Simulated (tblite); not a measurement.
## Si$_{2}$PNH$_{6}$: geometry relaxation (part 1 of 2)

- system: Si$_{2}$PNH$_{6}$, SMILES N[Si]P[SiH3]
- method: GFN2-xTB geometry optimisation, gas phase (tblite 0.8.0)

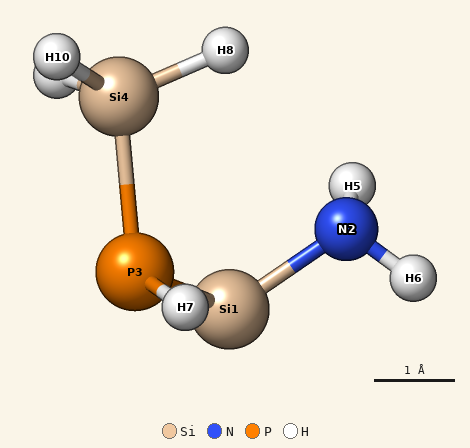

**Figure 1.** The structure as given in the input (ball-and-stick view, seen at a tilt; atoms are numbered from 1 in the order of the input). Bond lengths as drawn: H–N 1.05 Å, H–P 1.45 Å, H–Si 1.47 to 1.49 Å, N–Si 1.79 Å and P–Si 2.22 to 2.23 Å.

Input file
```
{"job": {"kind": "relax", "xc": "GFN2-xTB", "basis": "xTB"}, "charge": 0, "multiplicity": 1}
Si     1.408685    -1.224728    -0.428162
N      2.047870     0.409339    -0.081609
P     -0.609711    -1.417348     0.511047
Si    -1.715775     0.357307    -0.229986
H      2.310531     0.900059    -0.967390
H      2.929779     0.325354     0.476489
H     -0.559251    -1.447080     1.957244
H     -0.942032     1.555331     0.106232
H     -1.788493     0.158968    -1.701547
H     -3.097338     0.394729     0.282377
```

The first line tells a small driver script what to run in tblite; the rest is the geometry in Å.

Hardware: 1 CPU thread, shared host.

Launched with:
```bash
OMP_NUM_THREADS=1 python <driver script> task.json out
```

The program's output
```
step      E/eV     max force
  0    -324.11149    1.380
  1    -324.19767    0.993
  2    -324.25057    0.620
  3    -324.28495    0.773
  4    -324.35449    0.876
  5    -324.39859    0.648
  6    -324.41126    0.269
  7    -324.41953    0.234
  8    -324.42829    0.401
  9    -324.44300    0.540
 10    -324.46264    0.561
 11    -324.48252    0.364
 12    -324.49363    0.201
 13    -324.49779    0.230
 14    -324.50297    0.266
 15    -324.51065    0.252
 16    -324.51971    0.277
 17    -324.52870    0.288
 18    -324.53625    0.319
 19    -324.54084    0.230
 20    -324.54279    0.105
 21    -324.54357    0.063
 22    -324.54411    0.073
 23    -324.54477    0.102
 24    -324.54544    0.092
 25    -324.54600    0.062
 26    -324.54646    0.062
 27    -324.54700    0.077
 28    -324.54758    0.076
 29    -324.54810    0.061
 30    -324.54857    0.063
 31    -324.54922    0.091
 32    -324.55059    0.152
 33    -324.55478    0.241
 34    -324.55544    0.751
 35    -324.56399    0.339
 36    -324.57323    0.352
 37    -324.54470    0.440
 38    -324.51312    1.098
 39    -324.54659    0.319
 40    -324.55209    0.663
 41    -324.55744    1.528
 42    -324.57431    1.045
 43    -324.63333    0.518
 44    -324.67991    0.916
 45    -324.74162    0.808
 46    -324.77233    0.448
 47    -324.79244    0.405
 48    -324.80727    0.407
 49    -324.81958    0.721
 50    -324.81984    0.783
 51    -324.84548    0.441
 52    -324.85198    0.338
 53    -324.86115    0.152
 54    -324.86296    0.200
 55    -324.86713    0.250
 56    -324.87053    0.246
 57    -324.87521    0.205
 58    -324.87866    0.136
 59    -324.88068    0.161
 60    -324.88199    0.165
 61    -324.88359    0.192
 62    -324.88610    0.155
 63    -324.88962    0.215
 64    -324.89398    0.219
 65    -324.89818    0.212
 66    -324.90159    0.173
 67    -324.90353    0.140
 68    -324.90531    0.081
 69    -324.90633    0.108
 70    -324.90722    0.137
 71    -324.90869    0.144
 72    -324.91038    0.100
 73    -324.91165    0.070
 74    -324.91221    0.063
 75    -324.91251    0.064
 76    -324.91281    0.050
 77    -324.91315    0.051
 78    -324.91356    0.075
 79    -324.91400    0.063
 80    -324.91441    0.055
 81    -324.91467    0.039
 82    -324.91481    0.028
 83    -324.91489    0.025
 84    -324.91496    0.032
 85    -324.91505    0.047
 86    -324.91519    0.066
 87    -324.91541    0.078
 88    -324.91571    0.074
 89    -324.91604    0.050
 90    -324.91631    0.042
 91    -324.91654    0.050
 92    -324.91681    0.053
 93    -324.91717    0.067
 94    -324.91757    0.060
 95    -324.91798    0.053
 96    -324.91837    0.063
 97    -324.91882    0.072
 98    -324.91934    0.088
 99    -324.91994    0.083
100    -324.92067    0.108
101    -324.92176    0.119
102    -324.92365    0.144
103    -324.92593    0.231
104    -324.92058    0.565
105    -324.92988    0.110
106    -324.93134    0.192
107    -324.93219    0.186
108    -324.93444    0.246
109    -324.93575    0.171
110    -324.93927    0.138
111    -324.94226    0.174
112    -324.94407    0.080
113    -324.94356    0.341
114    -324.94548    0.109
115    -324.94611    0.068
116    -324.94747    0.091
117    -324.94865    0.188
118    -324.94983    0.090
119    -324.95131    0.123
120    -324.95279    0.288
121    -324.95438    0.118
122    -324.95565    0.096
123    -324.95476    0.383
124    -324.95718    0.096
125    -324.95784    0.086
126    -324.95779    0.291
127    -324.95929    0.054
128    -324.95970    0.066
129    -324.95876    0.324
130    -324.96055    0.050
131    -324.96101    0.059
132    -324.95994    0.371
133    -324.96222    0.051
134    -324.96282    0.039
135    -324.96132    0.353
136    -324.96374    0.029
137    -324.96421    0.033
138    -324.96233    0.357
139    -324.96486    0.024
140    -324.96521    0.032
141    -324.96353    0.324
142    -324.96573    0.027
143    -324.96600    0.035
144    -324.96533    0.264
145    -324.96646    0.036
146    -324.96667    0.043
147    -324.96680    0.161
148    -324.96719    0.070
149    -324.96738    0.042
150    -324.96787    0.144
151    -324.96841    0.034
152    -324.96885    0.041
153    -324.96744    0.334
154    -324.96971    0.056
155    -324.97031    0.049
156    -324.96920    0.369
157    -324.97143    0.063
158    -324.97214    0.056
159    -324.97008    0.444
160    -324.97346    0.058
161    -324.97420    0.062
162    -324.97248    0.467
163    -324.97614    0.068
164    -324.97701    0.064
165    -324.97804    0.285
166    -324.97933    0.077
167    -324.97986    0.080
168    -324.98088    0.097
169    -324.98141    0.095
170    -324.98301    0.094
171    -324.98494    0.102
172    -324.98707    0.101
173    -324.98870    0.086
174    -324.98968    0.177
175    -324.98455    0.504
176    -324.99115    0.122
177    -324.99191    0.109
178    -324.99450    0.177
179    -324.99675    0.128
180    -324.99831    0.231
181    -325.00031    0.144
182    -325.00154    0.105
183    -325.00254    0.182
184    -325.00377    0.209
185    -325.00556    0.238
186    -325.00862    0.156
187    -325.01110    0.273
188    -325.01522    0.200
189    -325.01688    0.246
190    -325.01972    0.128
191    -325.02293    0.103
192    -325.02554    0.234
193    -325.02770    0.179
194    -325.03043    0.168
195    -325.03465    0.138
196    -325.03635    0.091
197    -325.03641    0.300
198    -325.03857    0.137
199    -325.03937    0.082
200    -325.04125    0.110
201    -325.04125    0.110
202    -325.04643    0.180
203    -325.04940    0.134
204    -325.05200    0.105
205    -325.05313    0.251
206    -325.05063    0.428
207    -325.05401    0.175
208    -325.05104    0.347
209    -325.05336    0.328
210    -325.05266    0.373
211    -325.05520    0.086
212    -325.05522    0.133
213    -325.05550    0.034
214    -325.05543    0.067
215    -325.05563    0.017
216    -325.05566    0.008
217    -325.05567    0.005
```

Trajectory as extended XYZ (Å, eV, eV/Å), 26 frames, from step=0 to step=217
```
10
Properties=species:S:1:pos:R:3:forces:R:3 step=0 energy=-324.11149
Si    1.4087   -1.2247   -0.4282    0.2770   0.2430  -0.0160
N     2.0479    0.4093   -0.0816    1.2710  -0.1510  -0.5150
P    -0.6097   -1.4173    0.5110   -0.4560  -0.7950   0.7270
Si   -1.7158    0.3573   -0.2300   -0.0590   0.0350   0.1270
H     2.3105    0.9001   -0.9674   -0.2840  -0.3940   1.0720
H     2.9298    0.3254    0.4765   -1.0320   0.3300  -0.5460
H    -0.5593   -1.4471    1.9572   -0.0080   0.6000  -1.1520
H    -0.9420    1.5553    0.1062   -0.1880   0.1430  -0.0920
H    -1.7885    0.1590   -1.7015    0.1600   0.0070   0.3680
H    -3.0973    0.3947    0.2824    0.3190  -0.0180   0.0270
10
Properties=species:S:1:pos:R:3:forces:R:3 step=9 energy=-324.44300
Si    1.4075   -1.2945   -0.4544    0.2510   0.4180   0.0840
N     2.0864    0.3253   -0.1120   -0.2740  -0.4610  -0.0630
P    -0.6836   -1.5477    0.4569    0.1010   0.0290   0.1850
Si   -1.6761    0.3193   -0.1877   -0.1460   0.0490  -0.1440
H     2.2618    0.9185   -0.9162   -0.0250  -0.1240   0.1880
H     2.8674    0.3869    0.5314   -0.1830  -0.0050  -0.1050
H    -0.5263   -1.2102    1.7985    0.1260   0.0880  -0.2270
H    -0.9898    1.5777    0.1058    0.0520   0.0190   0.0630
H    -1.7247    0.1528   -1.6447   -0.0070   0.0370  -0.0210
H    -3.0383    0.3839    0.3472    0.1040  -0.0520   0.0420
10
Properties=species:S:1:pos:R:3:forces:R:3 step=18 energy=-324.53625
Si    1.4337   -1.4030   -0.4699    0.2400   0.2010  -0.0620
N     1.9667    0.2335   -0.0823    0.0060  -0.0350  -0.0090
P    -0.6309   -1.5251    0.4450   -0.1920  -0.1170   0.0460
Si   -1.6510    0.3180   -0.2419   -0.0810   0.0480  -0.0180
H     2.1521    0.8804   -0.8344   -0.0650  -0.0520  -0.0930
H     2.6816    0.3621    0.6177   -0.0160  -0.0810   0.1040
H    -0.2783   -0.9568    1.6513    0.0990  -0.0010   0.0690
H    -0.9727    1.5589    0.1357    0.0540   0.0330  -0.0420
H    -1.7560    0.2340   -1.7027   -0.0080   0.0050   0.0440
H    -2.9610    0.3101    0.4061   -0.0370  -0.0010  -0.0390
10
Properties=species:S:1:pos:R:3:forces:R:3 step=27 energy=-324.54700
Si    1.4379   -1.3958   -0.4854    0.0250   0.0460  -0.0300
N     1.9622    0.2308   -0.0759   -0.0020  -0.0270  -0.0220
P    -0.6331   -1.5303    0.4554   -0.0400  -0.0160  -0.0070
Si   -1.6573    0.3194   -0.2327   -0.0130   0.0040  -0.0060
H     2.1410    0.8691   -0.8382    0.0450  -0.0130   0.0610
H     2.6526    0.3562    0.6508   -0.0510   0.0150  -0.0410
H    -0.2169   -0.9552    1.6419    0.0240   0.0010   0.0450
H    -0.9544    1.5587    0.1117   -0.0030  -0.0010   0.0100
H    -1.7668    0.2442   -1.6920   -0.0010  -0.0310  -0.0090
H    -2.9808    0.3149    0.3890    0.0170   0.0210  -0.0010
10
Properties=species:S:1:pos:R:3:forces:R:3 step=36 energy=-324.57323
Si    1.3575   -1.3393   -0.6504   -0.2350   0.1200   0.0000
N     1.9585    0.2064   -0.1117    0.1640   0.1430  -0.0350
P    -0.6253   -1.5531    0.5128    0.0980   0.2010  -0.1200
Si   -1.6654    0.3057   -0.2138    0.0540  -0.0210  -0.0280
H     2.2851    0.8779   -0.7876    0.0540  -0.0630  -0.2020
H     2.4498    0.3817    0.7514   -0.2370  -0.1750   0.1920
H    -0.0629   -0.9824    1.6428   -0.1150   0.0870   0.0590
H    -0.9316    1.5585    0.0835   -0.1100  -0.2400  -0.0870
H    -1.7670    0.1241   -1.6837    0.0120   0.0780   0.3070
H    -3.0143    0.4322    0.3814    0.3150  -0.1300  -0.0850
10
Properties=species:S:1:pos:R:3:forces:R:3 step=45 energy=-324.74162
Si    1.1496   -1.1767   -0.8662    0.4770   0.5630  -0.2290
N     1.9524    0.1976   -0.1619    0.2110  -0.0900  -0.4900
P    -0.5429   -1.5083    0.5659   -0.1990  -0.4050   0.2920
Si   -1.6219    0.2623   -0.2163    0.1650  -0.0260   0.2140
H     2.5568    0.8280   -0.7001   -0.3210  -0.5480   0.5000
H     2.0187    0.3438    0.8383   -0.0530   0.1710  -0.1640
H     0.0828   -0.9263    1.6520   -0.1430   0.1820   0.0600
H    -0.9257    1.4991    0.0578    0.3420   0.3500  -0.0990
H    -1.7777    0.0044   -1.6295    0.0190  -0.0020  -0.3660
H    -2.9079    0.4880    0.3847   -0.4980  -0.1960   0.2820
10
Properties=species:S:1:pos:R:3:forces:R:3 step=54 energy=-324.86296
Si    1.0726   -1.0621   -0.9843    0.0960   0.0010   0.0400
N     1.9992    0.1289   -0.1696   -0.0730   0.0070   0.0000
P    -0.4989   -1.5176    0.5933   -0.0800   0.0070  -0.0450
Si   -1.6055    0.2484   -0.1896   -0.0450  -0.0090   0.0410
H     2.6410    0.7574   -0.6179    0.1710  -0.0280  -0.0990
H     1.8528    0.3884    0.7950   -0.0100   0.0280   0.0790
H     0.0582   -0.8352    1.6655   -0.0070   0.0110  -0.0180
H    -0.8638    1.5018    0.0023   -0.0160  -0.0030  -0.0480
H    -1.7667    0.0056   -1.6233   -0.0060   0.0430  -0.0270
H    -2.9046    0.3963    0.4532   -0.0300  -0.0570   0.0770
10
Properties=species:S:1:pos:R:3:forces:R:3 step=63 energy=-324.88962
Si    1.1169   -1.0843   -0.9599    0.0530   0.0820   0.1320
N     2.0050    0.1538   -0.1666    0.1110   0.0290  -0.1190
P    -0.5090   -1.5162    0.5715   -0.0510   0.0290  -0.2070
Si   -1.6332    0.2464   -0.1942   -0.0130  -0.0530   0.0680
H     2.7508    0.6667   -0.6159   -0.0560  -0.1090   0.0810
H     1.8659    0.4633    0.7869   -0.0260  -0.0170  -0.0490
H     0.0087   -0.8073    1.6355    0.0830   0.0370   0.1180
H    -0.9048    1.5076   -0.0235   -0.0100   0.0350   0.0460
H    -1.8155    0.0730   -1.6311   -0.0480  -0.0620  -0.0830
H    -2.9008    0.3091    0.5219   -0.0440   0.0290   0.0130
10
Properties=species:S:1:pos:R:3:forces:R:3 step=72 energy=-324.91038
Si    1.1675   -1.0678   -0.9524    0.0390  -0.0170  -0.0360
N     2.0700    0.1560   -0.1615    0.0680   0.0410  -0.0140
P    -0.5052   -1.4945    0.5184   -0.0370   0.0920   0.0100
Si   -1.6913    0.2513   -0.1902   -0.0070  -0.0410   0.0820
H     2.9095    0.5484   -0.5595   -0.0410  -0.0130   0.0420
H     1.8577    0.5680    0.7385   -0.0010  -0.0460  -0.0250
H     0.0285   -0.8265    1.6105   -0.0320   0.0050  -0.0080
H    -0.9859    1.5278   -0.0216   -0.0060   0.0050  -0.0080
H    -1.9216    0.0410   -1.6177   -0.0220  -0.0040  -0.0310
H    -2.9449    0.3082    0.5601    0.0370  -0.0210  -0.0120
10
Properties=species:S:1:pos:R:3:forces:R:3 step=81 energy=-324.91467
Si    1.2201   -1.0898   -0.9591   -0.0120   0.0050   0.0050
N     2.1028    0.1462   -0.1655    0.0310  -0.0140  -0.0190
P    -0.4895   -1.4634    0.4910   -0.0180   0.0200  -0.0010
Si   -1.7184    0.2568   -0.1884   -0.0030  -0.0140   0.0230
H     2.9754    0.5095   -0.5128   -0.0030   0.0080  -0.0070
H     1.8461    0.5725    0.7140    0.0030   0.0000   0.0380
H     0.0221   -0.7840    1.5851    0.0080  -0.0050   0.0020
H    -1.0349    1.5459   -0.0237   -0.0100   0.0040  -0.0170
H    -1.9870    0.0439   -1.6087   -0.0090   0.0030  -0.0300
H    -2.9525    0.2744    0.5928    0.0140  -0.0060   0.0060
```

Timing: the GFN2-xTB geometry optimisation behind this (10 atoms in its input) took 3.3 s of wall time on one thread of Arm Neoverse V2. The machine was shared with other jobs, which can slow a run.
